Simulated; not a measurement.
Geometry relaxation, with input and output: ZnSiNH6ClO

ZnSiNH6ClO, computed with RKS B3LYP/def2-SVP.

The input holds or restrains some coordinates. It belongs to a series of runs on one base structure; here: pulled along the bonds that form and break, towards end B.

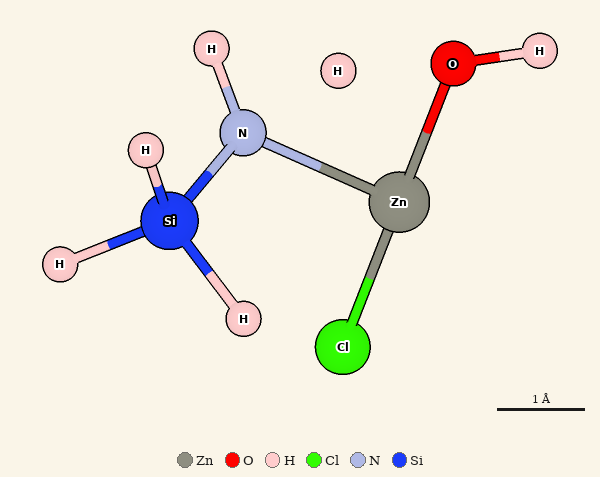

Fig. 1: The structure as given in the input (ball-and-stick view, seen at a tilt). Sticks mark near contacts. Bond lengths as drawn: Cl–Zn 2.24 Å, H–N 1.06 Å, H–O 1.01 Å, H–Si 1.46 Å, N–Si 1.82 Å, N–Zn 2.23 Å and O–Zn 2.14 Å.

## Input
```yaml
crystal:
  periodic: [false, false, false]
  atoms:
    - { symbol: Zn, position_ang: [0.0, 0.0, 0.0] }
    - { symbol: O, position_ang: [0.0, 0.0, 2.14] }
    - { symbol: H, position_ang: [-0.9095, -0.2814, 2.4771] }
    - { symbol: Cl, position_ang: [0.0, 0.0, -2.24] }
    - { symbol: "N", position_ang: [2.0409, 0.5595, 0.7032] }
    - { symbol: H, position_ang: [2.6531, -0.1619, 1.1812] }
    - { symbol: Si, position_ang: [2.6556, 2.2546, 0.4562] }
    - { symbol: H, position_ang: [3.6527, 2.261, -0.6103] }
    - { symbol: H, position_ang: [1.5445, 3.1271, 0.0879] }
    - { symbol: H, position_ang: [3.2636, 2.7376, 1.6927] }
    - { symbol: H, position_ang: [1.2488, 0.3423, 1.8045] }
basis:
  gaussian: { orbitals: def2-SVP }
hamiltonian:
  xc: b3lyp
relax:
  f_tol: 0.15
  max_steps: 25
  restrain:
    - { distance: [0, 4], at: 1.93, k: 30.0 }
    - { distance: [10, 1], at: 1.01, k: 30.0 }
    - { distance: [0, 1], at: 2.99, k: 30.0 }
    - { distance: [10, 4], at: 2.26, k: 30.0 }
output:
  orbitals: {}
```

Machine: 4 threads of Intel Xeon @ 2.50GHz (Skylake/Cascade Lake), 12 GiB of memory available, shared host.

Launch command:
```bash
dft run input.yaml --threads 4 --pin off --max-ram 5120MiB --backend cpu --events-out ev --progress --plain --runs-dir out
```

## What the program printed
```
The last accepted step is kept in [file] (removed where the run ends without a failure and the disk answers)
Engine: dft, x86_64-unknown-linux-gnu
Functional definition: B3LYP
  parameter a0 = 0.2
  parameter ax = 0.72
  parameter ac = 0.81
  exchange = (1 - a0 - ax)*slater_x + ax*b88_x + a0*exact_x
  correlation = (1 - ac)*vwn_rpa_c + ac*lyp_c
1288 factors; integrals over basis functions are off by at most 4.2e-4 eV
mean field evaluation 1: about -72430.4382 eV, gradient 7.7e1 eV
mean field evaluation 2: about -72384.0768 eV, gradient 1.6e2 eV
mean field evaluation 4: about -72441.1541 eV, gradient 1.7e1 eV
mean field evaluation 8: about -72441.7758 eV, gradient 3.4e-1 eV
mean field evaluation 16: about -72441.7761 eV, gradient 4.8e-5 eV
mean field -72441.77611340 eV, -2662.1861693681 hartree, gradient 4.8e-5 eV, S^2 0.000000; 0 other end points of the search recorded, 0 dependent functions left out
the calculation of the forces begins
reference -72441.77641797 eV, -2662.1861805607 hartree; 41, 41 occupied and 84, 84 virtual orbitals, 1288 factors
relax step   1: F+E_penalty+E_count = -72441.77611340 eV  Δ(F+E_penalty+E_count) = +0.000e0 eV  max|allowed force component| = 3.255e0 eV/Å  E_restraint = 25.57630639 eV  max|allowed force component, restraints' pulls added| = 2.370e1 eV/Å  Δτ_max = 0.0000 Å  (28 SCF iters, accepted)
  distance Zn 0 - N 4 = 2.2300 Å
  distance H 10 - O 1 = 1.3376 Å
  distance Zn 0 - O 1 = 2.1400 Å
  distance H 10 - N 4 = 1.3738 Å
these checks for a lower state are left out or cut short: starts, cluster_reference, orbital_swaps, neighbouring_geometries, increment
1288 factors; integrals over basis functions are off by at most 6.4e-4 eV
mean field -72440.96038446 eV, -2662.1561918824 hartree, gradient 1.9e-5 eV, S^2 0.000000; 0 other end points of the search recorded, 0 dependent functions left out
[... from here on the field's lines of each further geometry are left out, up to the last ...]
relax step   2: F+E_penalty+E_count = -72440.96038446 eV  Δ(F+E_penalty+E_count) = +8.157e-1 eV  max|allowed force component| = 2.776e0 eV/Å  E_restraint = 11.13062647 eV  max|allowed force component, restraints' pulls added| = 1.645e1 eV/Å  Δτ_max = 0.1948 Å  (37 SCF iters, accepted)
relax step   3: F+E_penalty+E_count = -72440.91328151 eV  Δ(F+E_penalty+E_count) = +4.710e-2 eV  max|allowed force component| = 2.615e0 eV/Å  E_restraint = 3.16437066 eV  max|allowed force component, restraints' pulls added| = 8.887e0 eV/Å  Δτ_max = 0.1949 Å  (36 SCF iters, accepted)
relax step   4: F+E_penalty+E_count = -72441.48397217 eV  Δ(F+E_penalty+E_count) = -5.707e-1 eV  max|allowed force component| = 1.802e0 eV/Å  E_restraint = 0.16735298 eV  max|allowed force component, restraints' pulls added| = 4.576e0 eV/Å  Δτ_max = 0.1948 Å  (31 SCF iters, accepted)
relax step   5: F+E_penalty+E_count = -72441.95666791 eV  Δ(F+E_penalty+E_count) = -4.727e-1 eV  max|allowed force component| = 1.662e0 eV/Å  E_restraint = 0.05869315 eV  max|allowed force component, restraints' pulls added| = 1.549e0 eV/Å  Δτ_max = 0.1967 Å  (32 SCF iters, accepted)
relax step   6: F+E_penalty+E_count = -72442.51645184 eV  Δ(F+E_penalty+E_count) = -5.598e-1 eV  max|allowed force component| = 2.231e0 eV/Å  E_restraint = 0.08517206 eV  max|allowed force component, restraints' pulls added| = 2.026e0 eV/Å  Δτ_max = 0.1948 Å  (37 SCF iters, accepted)
relax step   7: F+E_penalty+E_count = -72442.91404696 eV  Δ(F+E_penalty+E_count) = -3.976e-1 eV  max|allowed force component| = 2.266e0 eV/Å  E_restraint = 0.02784480 eV  max|allowed force component, restraints' pulls added| = 2.266e0 eV/Å  Δτ_max = 0.2000 Å  (30 SCF iters, accepted)
relax step   8: F+E_penalty+E_count = -72443.22815299 eV  Δ(F+E_penalty+E_count) = -3.141e-1 eV  max|allowed force component| = 7.932e-1 eV/Å  E_restraint = 0.01200984 eV  max|allowed force component, restraints' pulls added| = 4.740e-1 eV/Å  Δτ_max = 0.2000 Å  (30 SCF iters, accepted)
relax step   9: F+E_penalty+E_count = -72443.28836585 eV  Δ(F+E_penalty+E_count) = -6.021e-2 eV  max|allowed force component| = 6.233e-1 eV/Å  E_restraint = 0.01887790 eV  max|allowed force component, restraints' pulls added| = 2.947e-1 eV/Å  Δτ_max = 0.2000 Å  (29 SCF iters, accepted)
the calculation of the forces begins
reference -72443.30528628 eV, -2662.2423654347 hartree; 41, 41 occupied and 84, 84 virtual orbitals, 1288 factors
relax step  10: F+E_penalty+E_count = -72443.30497813 eV  Δ(F+E_penalty+E_count) = -1.661e-2 eV  max|allowed force component| = 7.745e-1 eV/Å  E_restraint = 0.01852432 eV  max|allowed force component, restraints' pulls added| = 8.675e-2 eV/Å  Δτ_max = 0.1166 Å  (30 SCF iters, accepted)
  distance Zn 0 - N 4 = 1.9050 Å
  distance H 10 - O 1 = 0.9885 Å
  distance Zn 0 - O 1 = 2.9781 Å
  distance H 10 - N 4 = 2.2576 Å
1288 factors; integrals over basis functions are off by at most 1.0e-3 eV
mean field evaluation 96: about -72443.3050 eV, gradient 1.5e-2 eV
```

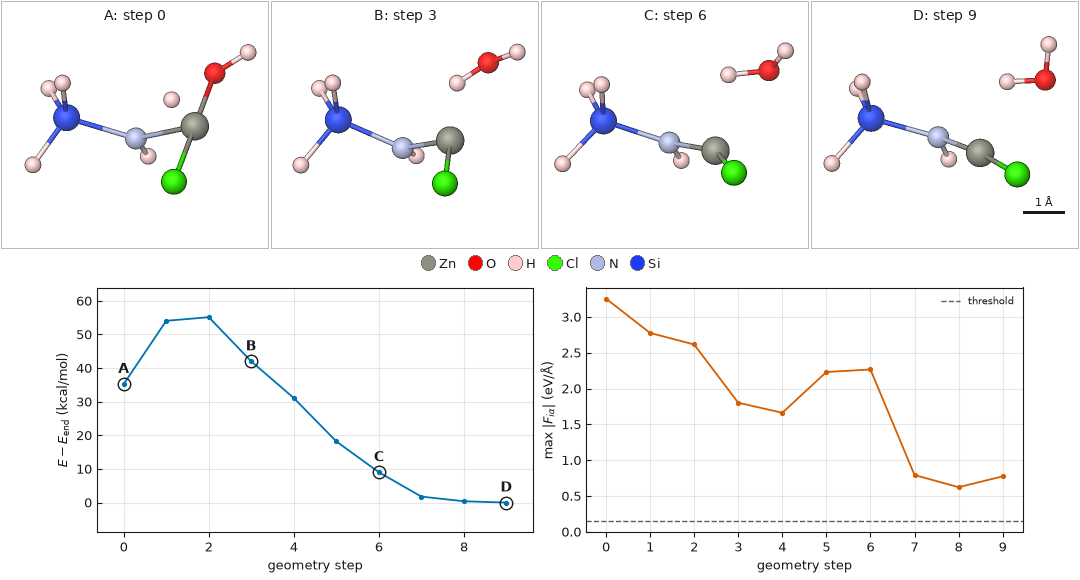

Fig. 2: Frames of the restrained relaxation (ball-and-stick view, seen at a tilt) above the curves, on which the letters mark them (the first geometry is step 0 here and step 1 in the log).

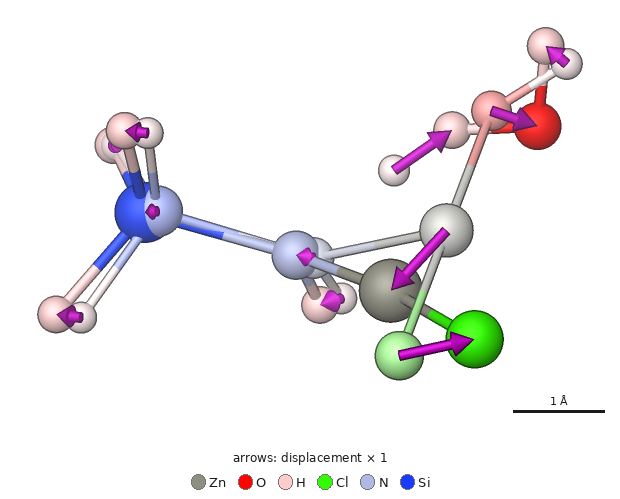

Fig. 3: Start (faint) and end (solid) with the displacements as pink arrows, at true length (ball-and-stick view, seen at a tilt). The two geometries are laid on each other by the best rigid fit. After 9 geometry steps the energy has fallen by 35.3 kcal/mol. The largest force component goes from 3.3 to 0.77 eV/Å. The largest move after the best rigid fit is that of Zn1, 0.91 Å. By element the largest moves are Zn 0.91 Å, Cl 0.87 Å, H 0.79 Å, O 0.55 Å, N 0.22 Å, Si 0.16 Å. Distances before and after: Zn1–O2 2.140 → 2.978 Å, O2–H11 1.338 → 0.988 Å, Zn1–N5 2.230 → 1.905 Å, Zn1–Cl4 2.240 → 2.118 Å. New bonds form: O2–H11 (1.34 → 0.99 Å). Bonds break: Zn1–O2 (2.14 → 2.98 Å). Among the angles that change: Cl4–Zn1–N5 108.4° → 172.4°, Zn1–N5–H6 120.0° → 113.2°, H6–N5–Si7 120.0° → 114.0°. (Atoms are counted from 1 in the order of the input.)

```
mean field -72443.30497813 eV, -2662.2423541107 hartree, gradient 1.6e-5 eV, S^2 0.000000; 1 other end points of the search recorded, 0 dependent functions left out
the calculation of the forces begins
reference -72443.30528628 eV, -2662.2423654347 hartree; 41, 41 occupied and 84, 84 virtual orbitals, 1288 factors
Total energy: -72443.30528628 eV, -2662.2423654347 hartree
Atom 0 at     0.706716     0.074119    -0.548627 Å, force     0.473356     0.159865     0.774483 eV/Å
Atom 1 at    -0.166399    -0.484578     2.243295 Å, force     0.568107     0.499334    -0.390039 eV/Å
Atom 2 at    -0.912114     0.066044     2.521955 Å, force     0.018276    -0.010025    -0.000169 eV/Å
Atom 3 at    -0.683785    -0.526357    -2.029794 Å, force     0.022695     0.023255     0.072543 eV/Å
Atom 4 at     2.068720     0.747757     0.600329 Å, force    -0.625211    -0.237270    -0.439571 eV/Å
Atom 5 at     2.699520     0.022052     0.946816 Å, force    -0.042438    -0.021990    -0.031277 eV/Å
Atom 6 at     2.805186     2.319577     0.463767 Å, force     0.039520     0.063470     0.028277 eV/Å
Atom 7 at     3.900079     2.427043    -0.558238 Å, force    -0.020727    -0.005213     0.029020 eV/Å
Atom 8 at     1.750312     3.309404     0.075986 Å, force    -0.006383    -0.086747     0.006307 eV/Å
Atom 9 at     3.388918     2.736498     1.777602 Å, force     0.014611     0.008911    -0.021550 eV/Å
Atom 10 at     0.592549     0.147242     2.199409 Å, force    -0.441807    -0.393592    -0.028025 eV/Å
Dipole moment:     0.181011     0.170747     0.323397 e Å
```

## Trajectory as extended XYZ (Å, eV, eV/Å), 10 frames, from step=1 to step=10
```
11
Properties=species:S:1:pos:R:3:forces:R:3 step=1 energy=-72441.77611
Zn    0.0000    0.0000    0.0000    1.6328   0.2339   0.8361
O     0.0000    0.0000    2.1400   -2.4228  -0.6743  -2.0334
H    -0.9095   -0.2814    2.4771    1.9849   0.5236  -0.0133
Cl    0.0000    0.0000   -2.2400   -0.4227  -0.0563   1.1215
N     2.0409    0.5595    0.7032   -1.4783  -0.8198   3.2554
H     2.6531   -0.1619    1.1812   -0.0023   0.9904  -1.4769
Si    2.6556    2.2546    0.4562   -0.2588  -2.0103   0.4766
H     3.6527    2.2610   -0.6103    0.3796   0.0598  -0.4326
H     1.5445    3.1271    0.0879   -0.5231   0.2139  -0.1338
H     3.2636    2.7376    1.6927    0.3044   0.3734   0.4924
H     1.2488    0.3423    1.8045    0.8065   1.1657  -2.0919
11
Properties=species:S:1:pos:R:3:forces:R:3 step=2 energy=-72440.96038
Zn    0.1034    0.0249   -0.1392    2.1942   0.3681   2.0076
O     0.0194    0.0071    2.2875    0.0698   0.0773  -2.3708
H    -0.9016   -0.2810    2.4944    1.4566   0.3531   0.2908
Cl   -0.0043   -0.0003   -2.2536   -0.5947  -0.0968  -0.3187
N     2.0529    0.5434    0.5817   -0.9074  -0.4814   2.7763
H     2.6483   -0.1439    1.1524   -0.6365   1.1138  -1.5240
Si    2.6551    2.2402    0.4568   -0.2691  -1.8953  -0.0479
H     3.6568    2.2626   -0.6148    0.3973   0.2820  -0.3374
H     1.5401    3.1272    0.0870   -0.3578   0.1544  -0.0777
H     3.2661    2.7401    1.6975    0.1757   0.1662   0.3986
H     1.1136    0.3185    1.9427   -1.5280  -0.0414  -0.7968
11
Properties=species:S:1:pos:R:3:forces:R:3 step=3 energy=-72440.91328
Zn    0.2113    0.0485   -0.2457    2.6152   0.5094   2.5654
O     0.0368    0.0146    2.4099    0.4163   0.1790  -0.6981
H    -0.8869   -0.2779    2.5033    1.2538   0.3172  -0.1624
Cl   -0.0162   -0.0021   -2.2733   -0.8858  -0.1728  -1.6526
N     2.0735    0.5335    0.4682   -0.3451  -0.6354   2.3022
H     2.6308   -0.1251    1.1287   -1.0756   1.2183  -1.6420
Si    2.6536    2.2207    0.4515   -0.2436  -1.4192  -0.3981
H     3.6632    2.2699   -0.6193    0.4074   0.4147  -0.2430
H     1.5368    3.1282    0.0867   -0.1967   0.0798  -0.0345
H     3.2665    2.7390    1.7009    0.0306  -0.0440   0.2582
H     0.9802    0.2894    2.0818   -1.9766  -0.4471  -0.2952
11
Properties=species:S:1:pos:R:3:forces:R:3 step=4 energy=-72441.48397
Zn    0.3864    0.0800   -0.3250    1.8023   0.2877   0.8160
O     0.0116    0.0071    2.5670    0.8445   0.2729   1.7478
H    -0.8731   -0.2724    2.5147   -0.9841  -0.3320  -0.8967
Cl   -0.0745   -0.0135   -2.3590   -0.7773  -0.1517  -0.6193
N     2.1145    0.5203    0.4154   -1.2122   0.6079   0.6333
H     2.5898   -0.0844    1.0739    0.1614  -0.3849   0.0405
Si    2.6575    2.1920    0.4306    0.0658  -0.3306  -0.3103
H     3.6854    2.2972   -0.6299    0.2669   0.3495  -0.1343
H     1.5350    3.1244    0.0863   -0.0401  -0.1360  -0.0252
H     3.2598    2.7251    1.7007   -0.1026  -0.2570   0.0254
H     0.8573    0.2630    2.2178   -0.0247   0.0743  -1.2773
11
Properties=species:S:1:pos:R:3:forces:R:3 step=5 energy=-72441.95667
Zn    0.5243    0.0787   -0.3478    0.9873   0.1310  -0.3953
O    -0.0546   -0.0361    2.6192    0.7152  -0.2508   1.6616
H    -0.9593   -0.3092    2.4751    0.4211   0.4016  -1.0713
Cl   -0.2670   -0.0532   -2.3517   -0.2601  -0.0797   0.5638
N     2.1673    0.5574    0.4645   -0.6261  -0.3154   0.8558
H     2.6836   -0.0927    1.0816   -0.3167   0.3333  -0.5382
Si    2.7152    2.2131    0.3999   -0.0007  -0.0890   0.0990
H     3.7475    2.3808   -0.6600    0.1170   0.1922  -0.0246
H     1.5488    3.1032    0.0746    0.0692  -0.1308  -0.0738
H     3.2708    2.7011    1.7071    0.0245  -0.0869  -0.0886
H     0.7730    0.2957    2.2300   -1.1309  -0.1056  -0.9884
11
Properties=species:S:1:pos:R:3:forces:R:3 step=6 energy=-72442.51645
Zn    0.6108    0.0551   -0.3542    0.7049   0.0603  -0.4486
O    -0.0466   -0.1982    2.6133    0.7004  -0.4209  -0.1437
H    -1.0092   -0.2537    2.3830    1.6196   1.1143  -0.3401
Cl   -0.4253   -0.1043   -2.2503   -0.0079  -0.0577   0.7082
N     2.1958    0.5868    0.5227   -0.9265  -0.1141   0.1830
H     2.7428   -0.0894    1.0558   -0.0545   0.0291  -0.1215
Si    2.7550    2.2282    0.4057    0.0015   0.0049   0.0719
H     3.7879    2.4408   -0.6553    0.0450   0.0567   0.0436
H     1.5685    3.0804    0.0553    0.0825  -0.0729  -0.0218
H     3.3006    2.7006    1.7163    0.0662   0.0468  -0.0466
H     0.6694    0.3925    2.2003   -2.2311  -0.6466   0.1156
11
Properties=species:S:1:pos:R:3:forces:R:3 step=7 energy=-72442.91405
Zn    0.6734   -0.0140   -0.4015    0.6645   0.3037   0.0888
O    -0.0376   -0.3137    2.5107   -0.5107   0.4691  -0.9754
H    -1.0214   -0.1549    2.3309    2.2664   0.4635   0.2190
Cl   -0.5574   -0.2104   -2.1440    0.0106  -0.0982   0.4299
N     2.1666    0.6346    0.5680   -0.7680  -0.2480  -0.0799
H     2.7594   -0.0666    1.0086    0.0086  -0.0306   0.0032
Si    2.7854    2.2529    0.4348   -0.1994   0.0520  -0.0151
H     3.8134    2.4664   -0.6316    0.0453  -0.0063   0.0112
H     1.6008    3.1083    0.0933    0.1084   0.0179  -0.0096
H     3.3669    2.7262    1.7297    0.0306  -0.0102  -0.0194
H     0.6003    0.4099    2.1936   -1.6564  -0.9130   0.3473
11
Properties=species:S:1:pos:R:3:forces:R:3 step=8 energy=-72443.22815
Zn    0.7561    0.0029   -0.5169    0.4008   0.2609   0.5778
O    -0.0283   -0.4145    2.3382    0.1609   0.7846  -0.5338
H    -0.9364   -0.0638    2.3567    0.2941  -0.0397   0.0854
Cl   -0.6917   -0.3280   -2.0587    0.2072  -0.0205   0.3285
N     2.1302    0.6745    0.6223   -0.7424  -0.1942  -0.5441
H     2.7149   -0.0452    1.0478    0.0073   0.0520  -0.0061
Si    2.7869    2.2770    0.4554    0.0381  -0.1187   0.0907
H     3.8333    2.4439   -0.6006    0.0408   0.0196  -0.0403
H     1.6451    3.1717    0.0965    0.0060   0.0272  -0.0213
H     3.3921    2.7359    1.7441   -0.0043   0.0220  -0.0007
H     0.5473    0.3845    2.2077   -0.4085  -0.7932   0.0641
11
Properties=species:S:1:pos:R:3:forces:R:3 step=9 energy=-72443.28837
Zn    0.7420    0.0295   -0.5205    0.3792   0.2620   0.6233
O    -0.1477   -0.4833    2.2784    0.3477   0.5975  -0.4636
H    -0.9456    0.0396    2.4685    0.2520  -0.1012  -0.0360
Cl   -0.6969   -0.4117   -2.0240    0.1135  -0.0101   0.1779
N     2.1075    0.7265    0.6072   -0.5673  -0.5318  -0.2829
H     2.7188    0.0194    1.0167   -0.0257  -0.0978  -0.0344
Si    2.8206    2.2985    0.4579   -0.1751   0.2947  -0.0776
H     3.8778    2.4577   -0.5923    0.0409  -0.0549   0.0172
H     1.6952    3.2067    0.0793    0.0422   0.0929  -0.0164
H     3.4092    2.7666    1.7514    0.0151  -0.0537   0.0003
H     0.5688    0.1893    2.1699   -0.4226  -0.3976   0.0920
11
Properties=species:S:1:pos:R:3:forces:R:3 step=10 energy=-72443.30498
Zn    0.7067    0.0741   -0.5486    0.4734   0.1599   0.7745
O    -0.1664   -0.4846    2.2433    0.5681   0.4993  -0.3900
H    -0.9121    0.0660    2.5220    0.0183  -0.0100  -0.0002
Cl   -0.6838   -0.5264   -2.0298    0.0227   0.0233   0.0725
N     2.0687    0.7478    0.6003   -0.6252  -0.2373  -0.4396
H     2.6995    0.0221    0.9468   -0.0424  -0.0220  -0.0313
Si    2.8052    2.3196    0.4638    0.0395   0.0635   0.0283
H     3.9001    2.4270   -0.5582   -0.0207  -0.0052   0.0290
H     1.7503    3.3094    0.0760   -0.0064  -0.0867   0.0063
H     3.3889    2.7365    1.7776    0.0146   0.0089  -0.0215
H     0.5925    0.1472    2.1994   -0.4418  -0.3936  -0.0280
```

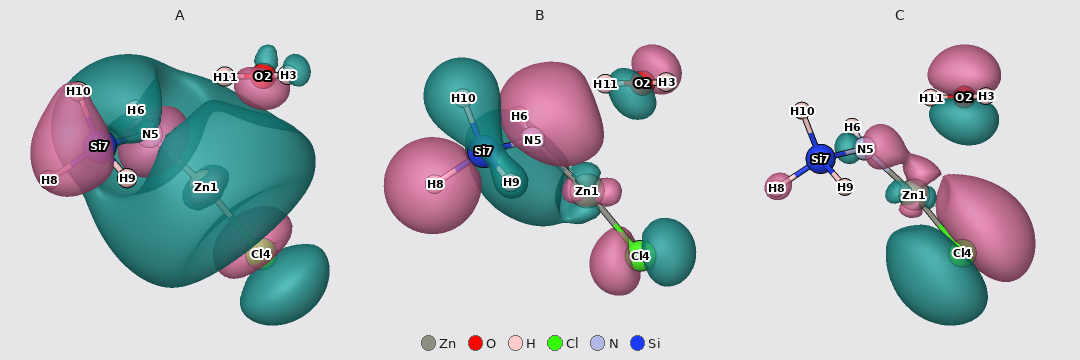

Fig. 4: Three frontier orbitals at ±0.05 Å⁻³ᐟ² (teal and pink are the two phases). C is the HOMO−1 (−8.10 eV). B is the HOMO (−7.08 eV). A is the LUMO (−1.33 eV). It lies mainly on Zn1 (50 %), Cl4 (15 %), N5 (10 %) and Si7 (10 %). The HOMO–LUMO gap is 5.75 eV between the orbital energies.

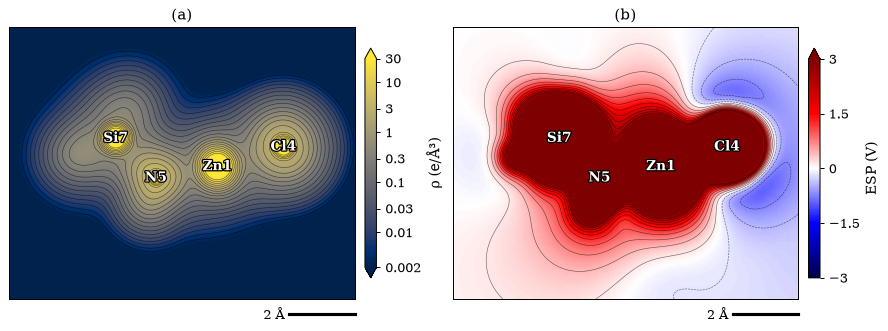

Fig. 5: (a) electron density; (b) molecular electrostatic potential on the plane of atoms Zn1, N5 and Si7. Atoms in the plane: Zn, Cl, N and Si. Si–N (1.74 Å): ρ at the midpoint is about 1 e/Å³. Zn–N (1.90 Å): ρ at the midpoint is about 0.72 e/Å³.

## Results in brief

```tsv
quantity	value
outcome	converged under the restraints of the input
total energy	−72443.3053 eV
mean-field energy	−72443.3053 eV
largest force (length of the vector) at the end, held atoms and coordinates included	0.922 eV/Å
wall time	54 s (CPU time 3.2 min)
peak memory	0.38 GiB
```
